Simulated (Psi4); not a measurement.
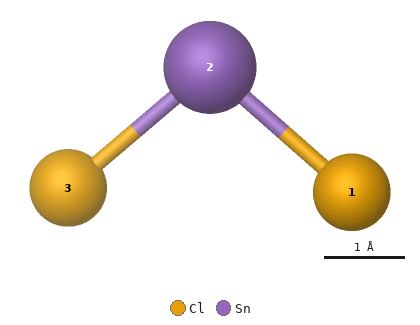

Figure 1. The structure as given in the input (ball-and-stick view, seen on its broad side; atoms are numbered from 1 in the order of the input). Sticks mark near contacts. Bond lengths as drawn: Cl–Sn 2.36 Å.

**Geometry relaxation, with input and output: SnCl2 (part 1 of 3)**

- system: SnCl2
- method: PBE0/def2-SVPD, RKS, core potentials def2 (Psi4 1.11)

The geometry comes from this level: PBE0-D4/def2-TZVP.

Input (input.in)
```
memory 1600 MB

molecule m {
  Cl
  Sn 1 2.362646
  Cl 2 2.362674 1 98.36668
  units angstrom
  symmetry c1
}


E, wfn = opt('pbe0/def2-SVPD', return_wfn=True)
```

Command:
```bash
psi4 -i input.in -o input.out -n 1
```

The program's output
```
Psi4 1.11 release

gradient() will perform analytic gradient computation.

   => Loading Basis Set <=

    Name: DEF2-SVPD
    Role: ORBITAL
    Keyword: BASIS

    !!!  WARNING: ECP capability is in beta. Please check occupations closely.  !!!

         ---------------------------------------------------------
                                   SCF
                              RKS Reference
                        1 Threads,   1525 MiB Core
         ---------------------------------------------------------

  ==> Geometry <==

    Molecular point group: c1
    Full point group: Cs

    Geometry (in Angstrom), charge = 0, multiplicity = 1:

       Center              X                  Y                   Z               Mass
    ------------   -----------------  -----------------  -----------------  -----------------
         CL          -0.430576929509     1.990768584462     0.000000000000    34.968852682000
         SN          -0.430576929509    -0.371877415538     0.000000000000   119.902201630000
         CL           1.906951413074    -0.715664672276     0.000000000000    34.968852682000

  Running in c1 symmetry.

  Rotational constants: A =      0.16002  B =      0.07539  C =      0.05125 [cm^-1]
  Rotational constants: A =   4797.17497  B =   2260.14002  C =   1536.31901 [MHz]
  Nuclear repulsion =  210.297972297021488

  Charge       = 0
  Multiplicity = 1
  Electrons    = 56
  Nalpha       = 28
  Nbeta        = 28

  ==> Algorithm <==

  SCF Algorithm Type is DF.
  DIIS enabled.
  MOM disabled.
  Fractional occupation disabled.
  Guess Type is SAD.
  Energy threshold   = 1.00e-08
  Density threshold  = 1.00e-08
  Integral threshold = 1.00e-12

  ==> Primary Basis <==

  Basis Set: DEF2-SVPD
    Blend: DEF2-SVPD
    Number of shells: 34
    Number of basis functions: 86
    Number of Cartesian functions: 93
    Spherical Harmonics?: true
    Max angular momentum: 2

  Core potential: DEF2-SVPD
    Number of shells: 4
    Number of ECP primitives: 18
    Number of ECP core electrons: 28
    Max angular momentum: 3

  ==> DFT Potential <==

   => LibXC <=

    Version 7.1.2

   => Composite Functional: PBE0 <=

    PBE0 Hyb-GGA Exchange-Correlation Functional

    Deriv               =              1
    GGA                 =           TRUE
    Meta                =          FALSE

    Exchange Hybrid     =           TRUE
    MP2 Hybrid          =          FALSE

   => Exchange Functionals <=

    0.7500   Perdew, Burke & Ernzerhof

   => Exact (HF) Exchange <=

    0.2500               HF

   => Correlation Functionals <=

    1.0000   Perdew, Burke & Ernzerhof

   => LibXC Density Thresholds  <==

    XC_HYB_GGA_XC_PBEH:  1.00E-15

   => Molecular Quadrature <=

    Radial Scheme          =       TREUTLER
    Pruning Scheme         =           NONE
    Nuclear Scheme         =       TREUTLER

    Blocking Scheme        =         OCTREE
    BS radius alpha        =              1
    Pruning alpha          =              1
    Radial Points          =             75
    Spherical Points       =            302
    Total Points           =          65353
    Total Blocks           =            575
    Max Points             =            256
    Max Functions          =             84
    Weights Tolerance      =       1.00E-15

   => Loading Basis Set <=

    Name: (DEF2-SVPD AUX)
    Role: JKFIT
    Keyword: DF_BASIS_SCF

  ==> Integral Setup <==

  DFHelper Memory: AOs need 0.029 GiB; user supplied 0.986 GiB.
  SCF_SUBTYPE=INCORE selected. In-core MEM_DF algorithm will be used.
  Using in-core AOs.

  ==> MemDFJK: Density-Fitted J/K Matrices <==

    J tasked:                   Yes
    K tasked:                   Yes
    wK tasked:                   No
    Memory [MiB]:              1009
    Algorithm:                 Core
    Schwarz Cutoff:           1E-12
    Mask sparsity (%):       1.3250
    Fitting Condition:        1E-10

   => Auxiliary Basis Set <=

  Basis Set: (DEF2-SVPD AUX)
    Blend: DEF2-UNIVERSAL-JKFIT
    Number of shells: 122
    Number of basis functions: 474
    Number of Cartesian functions: 619
    Spherical Harmonics?: true
    Max angular momentum: 5

  Cached 100.0% of DFT collocation blocks in 0.131 [GiB].

  Minimum eigenvalue in the overlap matrix is 2.9629660003E-03.
  Reciprocal condition number of the overlap matrix is 5.5174740488E-04.
    Using symmetric orthogonalization.

  ==> Pre-Iterations <==

  SCF Guess: Superposition of Atomic Densities via on-the-fly atomic UHF (no occupation information).

   -------------------------
    Irrep   Nso     Nmo
   -------------------------
     A         86      86
   -------------------------
    Total      86      86
   -------------------------

  ==> Iterations <==

                           Total Energy        Delta E     RMS |[F,P]|

   @DF-RKS iter SAD: -1133.12701282467310   -1.13313e+03   0.00000e+00
   @DF-RKS iter   1: -1134.08831957866983   -9.61307e-01   5.91449e-03 ADIIS/DIIS
   @DF-RKS iter   2: -1134.13141451425122   -4.30949e-02   5.24346e-03 ADIIS/DIIS
   @DF-RKS iter   3: -1134.23729661447464   -1.05882e-01   6.61429e-04 ADIIS/DIIS
   @DF-RKS iter   4: -1134.23888918169814   -1.59257e-03   2.36224e-04 ADIIS/DIIS
   @DF-RKS iter   5: -1134.23916273858845   -2.73557e-04   5.43115e-05 DIIS
   @DF-RKS iter   6: -1134.23917607719295   -1.33386e-05   5.81889e-06 DIIS
   @DF-RKS iter   7: -1134.23917624913042   -1.71937e-07   1.73696e-06 DIIS
   @DF-RKS iter   8: -1134.23917626272259   -1.35922e-08   2.77018e-07 DIIS
   @DF-RKS iter   9: -1134.23917626318644   -4.63842e-10   2.92189e-08 DIIS
   @DF-RKS iter  10: -1134.23917626318939   -2.95586e-12   1.20328e-08 DIIS
   @DF-RKS iter  11: -1134.23917626319030   -9.09495e-13   4.40078e-09 DIIS
  Energy and wave function converged.

  ==> Post-Iterations <==

   Electrons on quadrature grid:
      Ntotal   =   56.0000069525 ; deviation = 6.953e-06

    Orbital Energies [Eh]
    ---------------------

    Doubly Occupied:

       1A   -101.679299     2A   -101.679292     3A     -9.528133
       4A     -9.528129     5A     -7.265928     6A     -7.265920
       7A     -7.262302     8A     -7.262297     9A     -7.260989
      10A     -7.260985    11A     -5.202940    12A     -3.539249
      13A     -3.533933    14A     -3.531161    15A     -1.102907
      16A     -1.099855    17A     -1.099146    18A     -1.097337
      19A     -1.092775    20A     -0.834851    21A     -0.816620
      22A     -0.508385    23A     -0.388859    24A     -0.357380
      25A     -0.354240    26A     -0.335803    27A     -0.324945
      28A     -0.299348

    Virtual:

      29A     -0.118212    30A     -0.035211    31A     -0.031357
      32A      0.013014    33A      0.071756    34A      0.077920
      35A      0.078852    36A      0.082637    37A      0.094461
      38A      0.095748    39A      0.096320    40A      0.118977
      41A      0.130867    42A      0.136260    43A      0.156098
      44A      0.161966    45A      0.171706    46A      0.214395
      47A      0.227850    48A      0.260646    49A      0.276312
      50A      0.279396    51A      0.285261    52A      0.293085
      53A      0.295735    54A      0.298629    55A      0.305160
      56A      0.325747    57A      0.371764    58A      0.463638
      59A      0.469757    60A      0.498024    61A      0.507994
      62A      0.515491    63A      0.562707    64A      0.602369
      65A      0.822740    66A      0.826902    67A      0.961872
      68A      0.973629    69A      0.989079    70A      1.002529
      71A      1.003718    72A      1.012034    73A      1.018240
      74A      1.028483    75A      1.045852    76A      1.052536
      77A      1.054679    78A      1.087020    79A      1.120807
      80A      1.135429    81A      1.382712    82A      1.398928
      83A     14.506912    84A     15.098477    85A     15.407497
      86A     51.986263

    Final Occupation by Irrep:
              A
    DOCC [    28 ]
    NA   [    28 ]
    NB   [    28 ]

  @DF-RKS Final Energy: -1134.23917626319030

   => Energetics <=

    Nuclear Repulsion Energy =            210.2979722970214880
    One-Electron Energy =               -2066.4364448202040876
    Two-Electron Energy =                 778.1263360300308705
    DFT Exchange-Correlation Energy =     -56.2270397700385445
    Empirical Dispersion Energy =           0.0000000000000000
    VV10 Nonlocal Energy =                  0.0000000000000000
    Total Energy =                      -1134.2391762631903021

Computation Completed

Properties will be evaluated at   0.000000,   0.000000,   0.000000 [a0]

Properties computed using the SCF density matrix

 Multipole Moments:

 ------------------------------------------------------------------------------------
     Multipole            Electronic (a.u.)      Nuclear  (a.u.)        Total (a.u.)
 ------------------------------------------------------------------------------------

 L = 1.  Multiply by 2.5417464519 to convert [e a0] to [Debye]
 Dipole X            :        -30.5175879           29.5282440           -0.9893439
 Dipole Y            :        -26.3571320           25.5027297           -0.8544023
 Dipole Z            :         -0.0000000            0.0000000           -0.0000000
 Magnitude           :                                                    1.3072125

 ------------------------------------------------------------------------------------

	total time  =          2 seconds =       0.03 minutes

         ------------------------------------------------------------
                                   SCF GRAD
         ------------------------------------------------------------

  ==> Geometry <==

    Molecular point group: c1
    Full point group: Cs

    Geometry (in Angstrom), charge = 0, multiplicity = 1:

       Center              X                  Y                   Z               Mass
    ------------   -----------------  -----------------  -----------------  -----------------
         CL          -0.430576929509     1.990768584462     0.000000000000    34.968852682000
         SN          -0.430576929509    -0.371877415538     0.000000000000   119.902201630000
         CL           1.906951413074    -0.715664672276     0.000000000000    34.968852682000

  Nuclear repulsion =  210.297972297021488

  ==> Basis Set <==

  Basis Set: DEF2-SVPD
    Blend: DEF2-SVPD
    Number of shells: 34
    Number of basis functions: 86
    Number of Cartesian functions: 93
    Spherical Harmonics?: true
    Max angular momentum: 2

  Core potential: DEF2-SVPD
    Number of shells: 4
    Number of ECP primitives: 18
    Number of ECP core electrons: 28
    Max angular momentum: 3

  ==> DFJKGrad: Density-Fitted SCF Gradients <==

    Gradient:                    1
    J tasked:                  Yes
    K tasked:                  Yes
    wK tasked:                  No
    Integrals threads:           1
    Memory [MiB]:             1144
    Schwarz Cutoff:          1E-12
    Fitting Condition:       1E-10

   => Auxiliary Basis Set <=

  Basis Set: (DEF2-SVPD AUX)
    Blend: DEF2-UNIVERSAL-JKFIT
    Number of shells: 122
    Number of basis functions: 474
    Number of Cartesian functions: 619
    Spherical Harmonics?: true
    Max angular momentum: 5

   => Molecular Quadrature <=

    Radial Scheme          =       TREUTLER
    Pruning Scheme         =           NONE
    Nuclear Scheme         =       TREUTLER

    Blocking Scheme        =         OCTREE
    BS radius alpha        =              1
    Pruning alpha          =              1
    Radial Points          =             75
    Spherical Points       =            302
    Total Points           =          65353
    Total Blocks           =            575
    Max Points             =            256
    Max Functions          =             84
    Weights Tolerance      =       1.00E-15

  -Total Gradient:
     Atom            X                  Y                   Z
    ------   -----------------  -----------------  -----------------
       1        0.000333557044    -0.011495875730     0.000000000022
       2        0.011076938653     0.009574111158    -0.000000000015
       3       -0.011317747252     0.002001784107    -0.000000000008

	total time  =          1 seconds =       0.02 minutes

    			-----------------------------------------

    			 OPTKING 3.0: for geometry optimizations

    			        with contributions from

    			-----------------------------------------

	                            ===> Fragment 1 <==

	 Z (Atomic Numbers)          Masses                          Geom
	      17.000000            34.968853         -0.81367247  3.76200740  0.00000000
	      50.000000            119.902202        -0.81367247 -0.70274647  0.00000000
	      17.000000            34.968853          3.60361591 -1.35241023  0.00000000

	 - Coordinate -           - BOHR/RAD -       - ANG/DEG -
	 R(1,2)           =         4.464754           2.362646
	 R(2,3)           =         4.464807           2.362674
	 B(1,2,3)         =         1.716822          98.366680

	        --- Internal Coordinate Step in ANG or DEG, aJ/ANG or AJ/DEG ---
	-------------------------------------------------------------------------------
	           Coordinate      Previous         Force          Change          New
	           ----------      --------        ------          ------        ------
	               R(1,2)       2.36265        0.09493        0.04763       2.41027
	               R(2,3)       2.36267        0.09487        0.04760       2.41027
	             B(1,2,3)      98.36668        0.00010        0.30719      98.67387
	-------------------------------------------------------------------------------

	                                 ==> Convergence Check <==

	Measures of convergence in internal coordinates in au.

	Criteria marked as inactive (o), active & met (*), and active & unmet ( ).

	----------------------------------------------------------------------------------------------~
	   Step    Total Energy     Delta E     Max Force     RMS Force      Max Disp      RMS Disp   ~
	----------------------------------------------------------------------------------------------~
	  Convergence Criteria     1.00e-06 *    3.00e-04 *             o    1.20e-03 *             o~
	----------------------------------------------------------------------------------------------~
	     1   -1134.23917626   -1.13e+03      1.15e-02      9.44e-03 o    9.00e-02      7.35e-02 o  ~
	----------------------------------------------------------------------------------------------

Next Geometry in Ang
	Fragment 1 (Ang)

	   Cl  -0.4502707059   2.0269513813   0.0000000000
	   Sn  -0.4438031041  -0.3833131826   0.0000000000
	   Cl   1.9398713641  -0.7404117020   0.0000000000

    Structure for next step:
    Molecular point group: c1
    Full point group: Cs

    Geometry (in Angstrom), charge = 0, multiplicity = 1:

    CL
    SN            1    2.410273
    CL            2    2.410275      1   98.673869

gradient() will perform analytic gradient computation.

  ==> Geometry <==

    Molecular point group: c1
    Full point group: Cs
```

The Psi4 run behind this (3 atoms in its input) took 9.3 s (wall time) on one thread of AMD EPYC 9R45 (Zen 5). The host was shared with other jobs, which can slow a run.
